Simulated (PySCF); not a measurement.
## Spin–spin coupling calculation, with input and output: C₇H₁₀O₃

System: C₇H₁₀O₃ (diallyl carbonate).
Method: B3LYP/pcSseg-1 H:pcJ-1 indirect spin-spin coupling, non-relativistic, gas phase (PySCF 2.14.0).

The geometry comes from this level: GFN2-xTB.

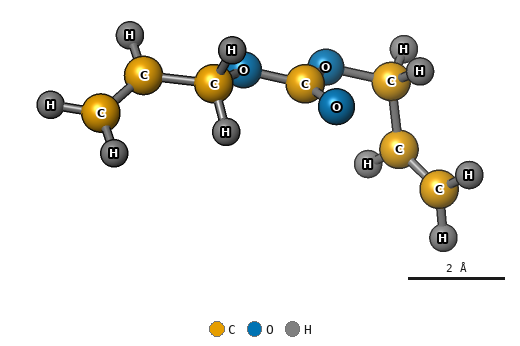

**Figure 1.** The structure (ball-and-stick view, seen at a tilt).

## Input file
```
{"job": {"xc": "B3LYP", "basis": {"default": "pcSseg-1", "H": "pcJ-1"}, "nuclei": ["H", "F", "P", "Si", "B"], "kind": "j"}, "charge": 0, "multiplicity": 1}
C     -4.241294     0.734317    -0.038054
C     -3.293382     0.065609     0.589284
C     -2.074693    -0.485631    -0.078316
O     -0.956857    -0.300491     0.795855
C      0.237180    -0.564734     0.270651
O      0.438227    -0.929082    -0.853323
O      1.162751    -0.371763     1.209296
C      2.522173    -0.555261     0.794537
C      3.049648     0.671246     0.112824
C      3.606646     0.664981    -1.082388
H     -4.188068     0.939103    -1.094562
H     -5.115064     1.094216     0.476366
H     -3.348374    -0.132660     1.649694
H     -1.876825     0.004092    -1.037734
H     -2.195225    -1.562107    -0.265857
H      2.586416    -1.422230     0.129768
H      3.066366    -0.748782     1.723274
H      2.922691     1.588243     0.671931
H      3.974153     1.566268    -1.541970
H      3.718380    -0.244656    -1.648199
```

The first line tells a small driver script what to run in PySCF; the rest is the geometry in Å.

Run on 1 CPU thread, shared host.

Run as:
```bash
OMP_NUM_THREADS=1 python <driver script> task.json out
```

## The program's output
```
coarse grid: 17064 points
cycle   1  E = -498.0373604456  dE =  1.591e+00  |g| = 1.112e+00  |ddm| = 3.644e+00
cycle   2  E = -497.6681387657  dE =  3.692e-01  |g| = 1.817e+00  |ddm| = 1.682e+00
cycle   3  E = -498.2408627555  dE = -5.727e-01  |g| = 3.385e-01  |ddm| = 1.184e+00
cycle   4  E = -498.2611162278  dE = -2.025e-02  |g| = 1.026e-01  |ddm| = 2.759e-01
cycle   5  E = -498.2627177989  dE = -1.602e-03  |g| = 2.728e-02  |ddm| = 6.190e-02
cycle   6  E = -498.2628812848  dE = -1.635e-04  |g| = 5.620e-03  |ddm| = 2.154e-02
cycle   7  E = -498.2628877878  dE = -6.503e-06  |g| = 2.151e-03  |ddm| = 5.568e-03
final grid: 165800 points
cycle   8  E = -498.3738006435  dE = -5.810e-05  |g| = 8.374e-03  |ddm| = 2.313e-02
cycle   9  E = -498.3737879733  dE =  1.267e-05  |g| = 1.141e-02  |ddm| = 1.244e-02
cycle  10  E = -498.3738155835  dE = -2.761e-05  |g| = 1.470e-03  |ddm| = 7.665e-03
cycle  11  E = -498.3738160779  dE = -4.944e-07  |g| = 3.174e-04  |ddm| = 1.260e-03
cycle  12  E = -498.3738160935  dE = -1.561e-08  |g| = 1.944e-04  |ddm| = 3.332e-04
cycle  13  E = -498.3738161006  dE = -7.021e-09  |g| = 4.723e-05  |ddm| = 1.339e-04
cycle  14  E = -498.3738161009  dE = -3.737e-10  |g| = 1.885e-05  |ddm| = 4.300e-05
```

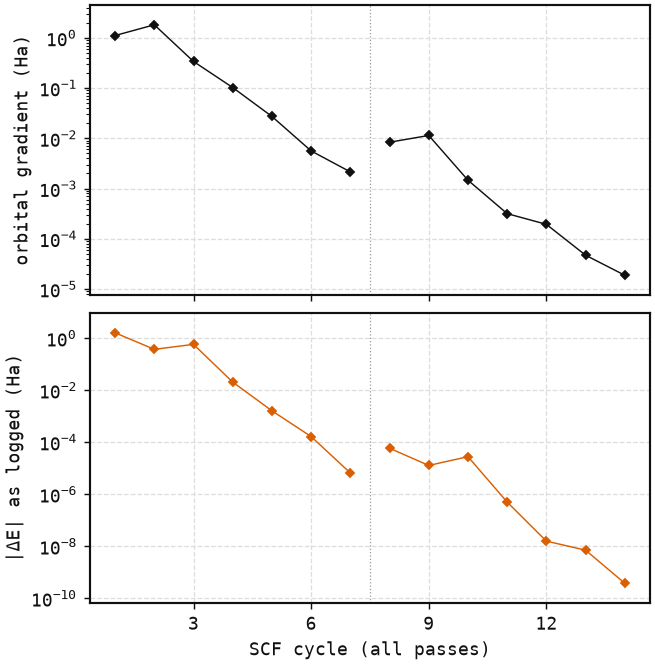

**Figure 2.** Convergence of the self-consistent field: orbital gradient and size of the energy change against the SCF cycle. The dotted line marks the change from a coarse to the final integration grid. The first 7 cycles use a coarse grid, the final grid takes over at cycle 8, and the field converges after 14 cycles in all.

```
converged SCF energy = -498.3738161009

Indirect spin-spin couplings (Hz)
  i      j    bonds     total        FC       PSO       DSO        SD
 10 H   11 H    2     -0.291    -0.140     3.449    -3.600         -
 10 H   12 H    3     18.185    19.129     2.368    -3.312         -
 10 H   13 H    4     -0.923    -1.124    -1.384     1.586         -
 10 H   14 H    4     -3.244    -3.101     0.470    -0.613         -
 11 H   12 H    3     12.221    12.687     0.251    -0.717         -
 11 H   13 H    4     -1.336    -1.022     1.244    -1.557         -
 11 H   14 H    4     -3.427    -3.141     1.240    -1.527         -
 12 H   13 H    3     10.202    10.618     2.274    -2.690         -
 12 H   14 H    3      2.564     2.675     0.824    -0.935         -
 13 H   14 H    2    -15.259   -15.266     1.627    -1.620         -
 13 H   16 H    6     -0.163     0.022     0.929    -1.114         -
 14 H   16 H    6     -0.162    -0.010     0.739    -0.891         -
 15 H   16 H    2    -12.304   -12.205     1.903    -2.002         -
 15 H   17 H    3     10.450    10.874     2.288    -2.712         -
 15 H   18 H    4     -0.817    -0.507     1.235    -1.545         -
 15 H   19 H    4     -0.393    -0.659    -1.664     1.930         -
 16 H   17 H    3      3.625     3.677     0.514    -0.566         -
 16 H   18 H    4     -2.132    -1.840     1.322    -1.614         -
 16 H   19 H    4     -2.442    -2.238     0.828    -1.031         -
 17 H   18 H    3     11.552    12.013     0.203    -0.664         -
 17 H   19 H    3     17.560    18.494     2.314    -3.248         -
 18 H   19 H    2      0.035     0.186     3.368    -3.519         -
```

## Summary

| quantity | value |
| --- | --- |
| outcome | converged |
| total energy | −498.373816 hartree |
| HOMO | −7.62 eV |
| LUMO | −0.29 eV |
| dipole moment | 0.28 D |
| wall time | 67 s |
| peak memory | 1.3 GiB |

Hardware: one thread of Arm Neoverse V2. The machine was shared with other jobs.
